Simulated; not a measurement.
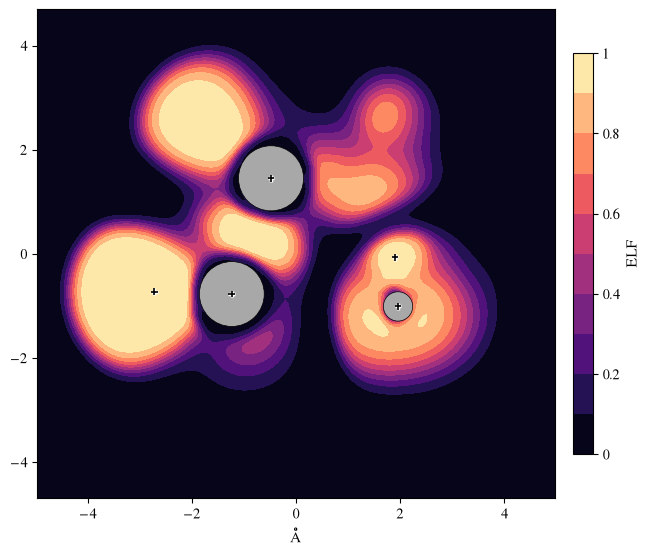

The electron localisation function on a plane through atoms (crosses mark nuclei in the plane; grey discs cover the cores).

All numbers below come from an electronic-structure code, RKS PBE0-D4/def2-TZVPP.

Candidates:
A. BCl2HO2···HF
B. H7NSi2···H2O
C. CH6GaN···HF

**Which system is this?**

Candidate B: H7NSi2···H2O on the plane of atoms Si1, Si5 and H10, which holds Si, H and O. Si–Si (2.35 Å): the ELF peaks at about 1 between the atoms (a shared electron pair). O–H (0.97 Å): the ELF climbs to about 1 towards the hydrogen, as it does in any bond to H; a covalent bond by its length.

Run times: 3 timed runs behind this (PBE0-D4/def2-TZVPP; inputs of 8 to 13 atoms) needed 0.85 to 1.1 s of wall time each, on 8 threads of Intel Xeon 6975P-C. The hosts were shared, so the times are rough. The program was a development build.
